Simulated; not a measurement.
B3H3S3: geometry relaxation

B3H3S3 ((HBS)3 ring), computed with RKS r2SCAN0-D4/def2-SVP.

Figures and captions count atoms from 1; the log counts them from 0 in places.

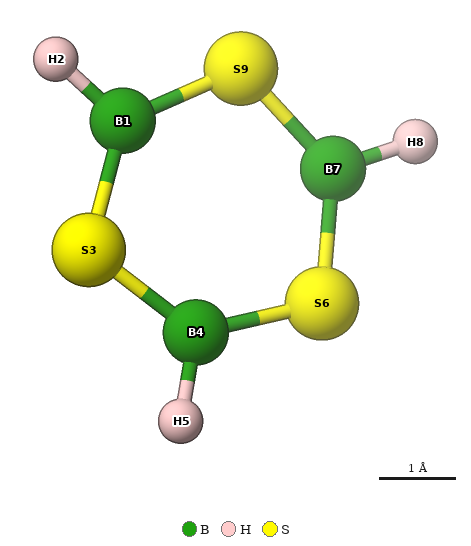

*The structure as given in the input (ball-and-stick view, seen at a tilt; atoms are numbered from 1 in the order of the input).*

Bond lengths as drawn: B–H 1.21 Å and B–S 1.81 Å.

Input file
```yaml
crystal:
  periodic: [false, false, false]
  atoms:
    - { symbol: B, position_ang: [-0.038079, 0.565763, -1.610142] }
    - { symbol: H, position_ang: [-0.064697, 0.9672, -2.752801] }
    - { symbol: S, position_ang: [-0.018818, 1.860519, -0.349376] }
    - { symbol: B, position_ang: [0.020714, 1.111896, 1.295084] }
    - { symbol: H, position_ang: [0.03522, 1.900974, 2.214158] }
    - { symbol: S, position_ang: [0.042097, -0.627395, 1.78562] }
    - { symbol: B, position_ang: [0.017149, -1.67767, 0.31505] }
    - { symbol: H, position_ang: [0.030005, -2.868205, 0.538611] }
    - { symbol: S, position_ang: [-0.023592, -1.233072, -1.436205] }
basis:
  gaussian: { orbitals: def2-SVP }
hamiltonian:
  xc: { name: r2SCAN0 }
  dispersion: d4
output:
  forces: true
relax:
  f_tol: 0.003
  max_steps: 120
```

Hardware: 1 thread of Intel Xeon (Granite Rapids), 64 GiB of memory available, shared host.

Run as:
```bash
dft run input.yaml --threads 1 --pin off --max-ram 2560MiB --backend cpu --events-out ev --progress --plain --runs-dir out
```

Output
```
The last accepted step is kept in [file] (removed where the run ends without a failure and the disk answers)
Engine: dft, x86_64-unknown-linux-gnu
Functional definition: r2SCAN0
  parameter a = 0.25
  parameter k0 = 0.174
  parameter k1 = 0.065
  parameter a1 = 4.9479
  exchange = (1 - a)*r2scan_x(k0 = k0, k1 = k1, a1 = a1) + a*exact_x
  correlation = r2scan_c
1170 factors; integrals over basis functions are off by at most 5.3e-4 eV
mean field evaluation 1: about -34571.5675 eV, gradient 1.4e1 eV
mean field evaluation 2: about -34571.9592 eV, gradient 1.0e1 eV
mean field evaluation 4: about -34572.2915 eV, gradient 2.6e-1 eV
mean field evaluation 8: about -34572.3512 eV, gradient 2.0e-2 eV
mean field -34572.35123507 eV, -1270.5104739075 hartree, gradient 6.1e-5 eV, S^2 0.000000; 0 other end points of the search recorded, 0 dependent functions left out
the calculation of the forces begins
reference -34572.35124316 eV, -1270.5104742048 hartree; 33, 33 occupied and 78, 78 virtual orbitals, 1170 factors
relax step   1: F+E_penalty+E_count = -34572.45135470 eV  Δ(F+E_penalty+E_count) = +0.000e0 eV  max|allowed force component| = 3.339e-1 eV/Å  Δτ_max = 0.0000 Å  (25 SCF iters, accepted)
these checks for a lower state are left out or cut short: starts, cluster_reference, orbital_swaps, neighbouring_geometries, increment
1170 factors; integrals over basis functions are off by at most 5.0e-4 eV
mean field evaluation 16: about -34572.3021 eV, gradient 7.5e-1 eV
mean field -34572.36370073 eV, -1270.5109320122 hartree, gradient 1.3e-5 eV, S^2 0.000000; 0 other end points of the search recorded, 0 dependent functions left out
the calculation of the forces begins
reference -34572.36370880 eV, -1270.5109323087 hartree; 33, 33 occupied and 78, 78 virtual orbitals, 1170 factors
relax step   2: F+E_penalty+E_count = -34572.46396741 eV  Δ(F+E_penalty+E_count) = -1.261e-2 eV  max|allowed force component| = 1.319e-1 eV/Å  Δτ_max = 0.0161 Å  (30 SCF iters, accepted)
these checks for a lower state are left out or cut short: starts, cluster_reference, orbital_swaps, neighbouring_geometries, increment
1170 factors; integrals over basis functions are off by at most 5.0e-4 eV
mean field -34572.36545701 eV, -1270.5109965541 hartree, gradient 9.4e-6 eV, S^2 0.000000; 0 other end points of the search recorded, 0 dependent functions left out
the calculation of the forces begins
reference -34572.36546507 eV, -1270.5109968504 hartree; 33, 33 occupied and 78, 78 virtual orbitals, 1170 factors
relax step   3: F+E_penalty+E_count = -34572.46582523 eV  Δ(F+E_penalty+E_count) = -1.858e-3 eV  max|allowed force component| = 2.012e-2 eV/Å  Δτ_max = 0.0059 Å  (24 SCF iters, accepted)
these checks for a lower state are left out or cut short: starts, cluster_reference, orbital_swaps, neighbouring_geometries, increment
1170 factors; integrals over basis functions are off by at most 5.0e-4 eV
mean field evaluation 32: about -34572.3655 eV, gradient 1.2e-4 eV
mean field -34572.36549094 eV, -1270.5109978009 hartree, gradient 7.7e-6 eV, S^2 0.000000; 0 other end points of the search recorded, 0 dependent functions left out
the calculation of the forces begins
reference -34572.36549900 eV, -1270.5109980971 hartree; 33, 33 occupied and 78, 78 virtual orbitals, 1170 factors
relax step   4: F+E_penalty+E_count = -34572.46586616 eV  Δ(F+E_penalty+E_count) = -4.093e-5 eV  max|allowed force component| = 6.693e-3 eV/Å  Δτ_max = 0.0015 Å  (23 SCF iters, accepted)
these checks for a lower state are left out or cut short: starts, cluster_reference, orbital_swaps, neighbouring_geometries, increment
1170 factors; integrals over basis functions are off by at most 5.0e-4 eV
mean field -34572.36548436 eV, -1270.5109975594 hartree, gradient 8.0e-6 eV, S^2 0.000000; 0 other end points of the search recorded, 0 dependent functions left out
the calculation of the forces begins
reference -34572.36549242 eV, -1270.5109978556 hartree; 33, 33 occupied and 78, 78 virtual orbitals, 1170 factors
relax step   5: F+E_penalty+E_count = -34572.46585990 eV  Δ(F+E_penalty+E_count) = +6.261e-6 eV  max|allowed force component| = 9.961e-3 eV/Å  Δτ_max = 0.0015 Å  (23 SCF iters, rejected (line search))
these checks for a lower state are left out or cut short: starts, cluster_reference, orbital_swaps, neighbouring_geometries, increment
1170 factors; integrals over basis functions are off by at most 5.0e-4 eV
mean field -34572.36549720 eV, -1270.5109980311 hartree, gradient 4.8e-5 eV, S^2 0.000000; 0 other end points of the search recorded, 0 dependent functions left out
the calculation of the forces begins
reference -34572.36550526 eV, -1270.5109983273 hartree; 33, 33 occupied and 78, 78 virtual orbitals, 1170 factors
relax step   6: F+E_penalty+E_count = -34572.46587177 eV  Δ(F+E_penalty+E_count) = -5.610e-6 eV  max|allowed force component| = 1.562e-4 eV/Å  Δτ_max = 0.0006 Å  (20 SCF iters, accepted)
```

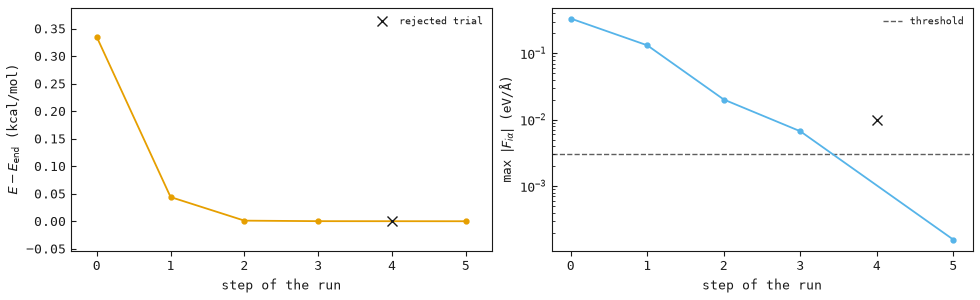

*Progress of the relaxation, step by step (the first geometry is step 0 here and step 1 in the log).*

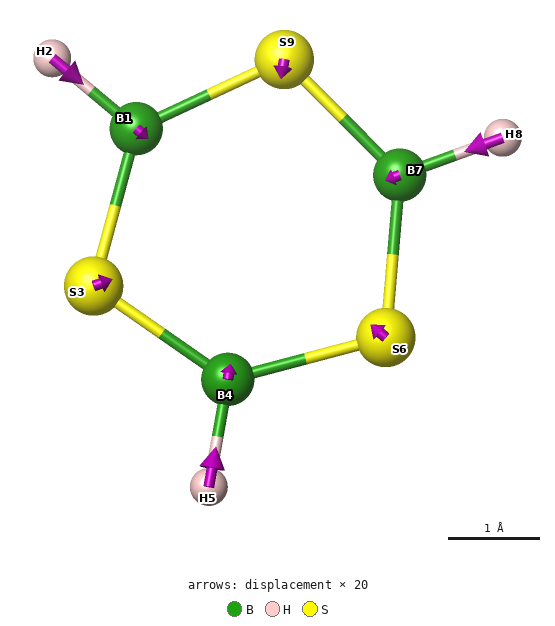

*The starting structure with the displacements as pink arrows, magnified 20 times (ball-and-stick view, seen on its broad side). The two geometries are laid on each other by the best rigid fit.*

The largest moves after the best rigid fit, 0.023 Å, are those of H2, H5 and H8. By element the largest moves are H 0.023 Å, S 0.011 Å, B 0.009 Å. Distances before and after: B1–H2 1.211 → 1.197 Å, B1–S3 1.807 → 1.797 Å. Over 5 geometry steps the energy falls by 0.33 kcal/mol. The largest force component goes from 0.33 to 0.00016 eV/Å. The line search rejected the trial step at point 4 (counted from 0) and went back. (Atoms are counted from 1 in the order of the input.)

```
1170 factors; integrals over basis functions are off by at most 5.0e-4 eV
mean field -34572.36549720 eV, -1270.5109980311 hartree, gradient 4.8e-5 eV, S^2 0.000000; 1 other end points of the search recorded, 0 dependent functions left out
the calculation of the forces begins
reference -34572.36550526 eV, -1270.5109983273 hartree; 33, 33 occupied and 78, 78 virtual orbitals, 1170 factors
Total energy: -34572.46587983 eV, -1270.5146870247 hartree
Atom 0 at    -0.037780     0.562822    -1.601809 Å, force    -0.000079     0.000019    -0.000006 eV/Å
Atom 1 at    -0.064439     0.959660    -2.731288 Å, force     0.000024     0.000009    -0.000033 eV/Å
Atom 2 at    -0.019047     1.849538    -0.347320 Å, force     0.000079    -0.000048    -0.000011 eV/Å
Atom 3 at     0.020627     1.106166     1.288392 Å, force    -0.000156     0.000092     0.000000 eV/Å
Atom 4 at     0.035144     1.886139     2.196879 Å, force     0.000054     0.000007     0.000029 eV/Å
Atom 5 at     0.041867    -0.623691     1.775078 Å, force     0.000070    -0.000063    -0.000026 eV/Å
Atom 6 at     0.017181    -1.668990     0.313415 Å, force    -0.000053    -0.000004     0.000066 eV/Å
Atom 7 at     0.029278    -2.845821     0.534414 Å, force     0.000016    -0.000032    -0.000003 eV/Å
Atom 8 at    -0.022833    -1.225814    -1.427763 Å, force     0.000045     0.000020    -0.000016 eV/Å
Dipole moment:     0.000010     0.000007    -0.000004 e Å
```

Trajectory as extended XYZ (Å, eV, eV/Å), 6 frames, from step=1 to step=6
```
9
Properties=species:S:1:pos:R:3:forces:R:3 step=1 energy=-34572.45135
B    -0.0381    0.5658   -1.6101   -0.0023   0.0448  -0.1275
H    -0.0647    0.9672   -2.7528    0.0070  -0.1126   0.3207
S    -0.0188    1.8605   -0.3494    0.0025  -0.2678   0.0499
B     0.0207    1.1119    1.2951    0.0011   0.0886   0.1030
H     0.0352    1.9010    2.2142   -0.0038  -0.2216  -0.2580
S     0.0421   -0.6274    1.7856   -0.0061   0.0900  -0.2569
B     0.0171   -1.6777    0.3150    0.0025  -0.1328   0.0252
H     0.0300   -2.8682    0.5386   -0.0044   0.3339  -0.0627
S    -0.0236   -1.2331   -1.4362    0.0035   0.1773   0.2063
9
Properties=species:S:1:pos:R:3:forces:R:3 step=2 energy=-34572.46397
B    -0.0377    0.5640   -1.6051   -0.0013   0.0003  -0.0007
H    -0.0646    0.9619   -2.7376    0.0022  -0.0268   0.0765
S    -0.0189    1.8548   -0.3483    0.0013  -0.1319   0.0246
B     0.0205    1.1084    1.2910    0.0017   0.0008   0.0006
H     0.0351    1.8905    2.2020   -0.0017  -0.0529  -0.0615
S     0.0420   -0.6255    1.7802   -0.0028   0.0442  -0.1266
B     0.0174   -1.6724    0.3140   -0.0021  -0.0008   0.0003
H     0.0294   -2.8524    0.5356   -0.0001   0.0797  -0.0150
S    -0.0233   -1.2293   -1.4319    0.0028   0.0874   0.1017
9
Properties=species:S:1:pos:R:3:forces:R:3 step=3 energy=-34572.46582
B    -0.0379    0.5632   -1.6029    0.0018  -0.0068   0.0193
H    -0.0645    0.9600   -2.7324   -0.0002  -0.0006   0.0018
S    -0.0188    1.8491   -0.3472   -0.0014   0.0102  -0.0019
B     0.0205    1.1069    1.2893    0.0018  -0.0135  -0.0156
H     0.0351    1.8869    2.1978   -0.0005  -0.0012  -0.0013
S     0.0420   -0.6235    1.7746   -0.0010  -0.0034   0.0098
B     0.0171   -1.6701    0.3136    0.0009   0.0201  -0.0039
H     0.0293   -2.8470    0.5346   -0.0002   0.0018  -0.0003
S    -0.0228   -1.2255   -1.4274   -0.0012  -0.0067  -0.0078
9
Properties=species:S:1:pos:R:3:forces:R:3 step=4 energy=-34572.46587
B    -0.0375    0.5628   -1.6017   -0.0039   0.0004  -0.0011
H    -0.0644    0.9596   -2.7311    0.0007   0.0004  -0.0010
S    -0.0195    1.8496   -0.3473    0.0039  -0.0011   0.0001
B     0.0212    1.1061    1.2883   -0.0067   0.0008   0.0011
H     0.0351    1.8860    2.1968    0.0020   0.0007   0.0008
S     0.0414   -0.6237    1.7751    0.0036   0.0004  -0.0012
B     0.0174   -1.6689    0.3134   -0.0030  -0.0013   0.0003
H     0.0293   -2.8457    0.5344    0.0004  -0.0010   0.0002
S    -0.0231   -1.2259   -1.4278    0.0029   0.0008   0.0008
9
Properties=species:S:1:pos:R:3:forces:R:3 step=5 energy=-34572.46586 accepted=F
B    -0.0382    0.5627   -1.6016    0.0050   0.0012  -0.0034
H    -0.0645    0.9596   -2.7311   -0.0009   0.0002  -0.0005
S    -0.0182    1.8496   -0.3474   -0.0056  -0.0023   0.0006
B     0.0197    1.1060    1.2883    0.0100   0.0024   0.0025
H     0.0350    1.8860    2.1967   -0.0028   0.0003   0.0004
S     0.0426   -0.6237    1.7752   -0.0053   0.0007  -0.0020
B     0.0169   -1.6688    0.3134    0.0038  -0.0035   0.0006
H     0.0292   -2.8456    0.5344   -0.0003  -0.0005   0.0001
S    -0.0226   -1.2259   -1.4278   -0.0039   0.0014   0.0018
9
Properties=species:S:1:pos:R:3:forces:R:3 step=6 energy=-34572.46587
B    -0.0378    0.5628   -1.6018   -0.0001   0.0000   0.0000
H    -0.0644    0.9597   -2.7313    0.0000   0.0000   0.0000
S    -0.0190    1.8495   -0.3473    0.0001   0.0000   0.0000
B     0.0206    1.1062    1.2884   -0.0002   0.0001   0.0000
H     0.0351    1.8861    2.1969    0.0001   0.0000   0.0000
S     0.0419   -0.6237    1.7751    0.0001  -0.0001   0.0000
B     0.0172   -1.6690    0.3134   -0.0001   0.0000   0.0001
H     0.0293   -2.8458    0.5344    0.0000   0.0000   0.0000
S    -0.0228   -1.2258   -1.4278    0.0000   0.0000   0.0000
```

Summary

| quantity | value |
| --- | --- |
| outcome | converged |
| total energy | −34572.4659 eV |
| mean-field energy | −34572.3655 eV |
| largest force (length of the vector) at the end | under 0.001 eV/Å |
| wall time | 40 s |
| peak memory | 0.3 GiB |
